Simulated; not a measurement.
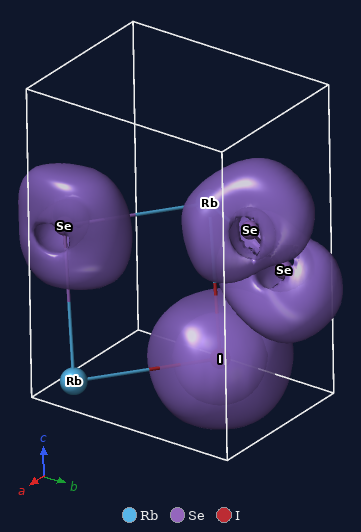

*Rb2Se3I. Isosurface of the electron localisation function at 0.7 (purple), seen slightly off an axis. Core shells and regions of very low density are left out. Sticks mark near contacts.*

Space group P1; a generated structure, not necessarily the stable one; computed without spin polarisation.

Theory: DFT PBE, scalar-relativistic, plane waves, PAW.

In a PAW calculation such maps are meaningful between the atoms, not at the nuclei.

Question: What do the ELF domains correspond to?

Answer: The surface consists of one region wrapped around I (its valence shell) and three regions wrapped around Se (the valence shell of each), counted in one cell of 6 atoms. Regions shared between cells count once.

Values along some short contacts:
Se–Se (2.40 Å): the ELF peaks at about 0.70 between the atoms. Rb–Se (3.51 Å): the ELF is about 0.10 at the midpoint (no localised pair shows between them).

Time and hardware: the PBE cell relaxation behind this (6 atoms in its input) needed 13 min of wall time on 4 threads of Arm Neoverse V1, with a peak memory of 1.1 GiB. The host was shared, and the program was a development build.
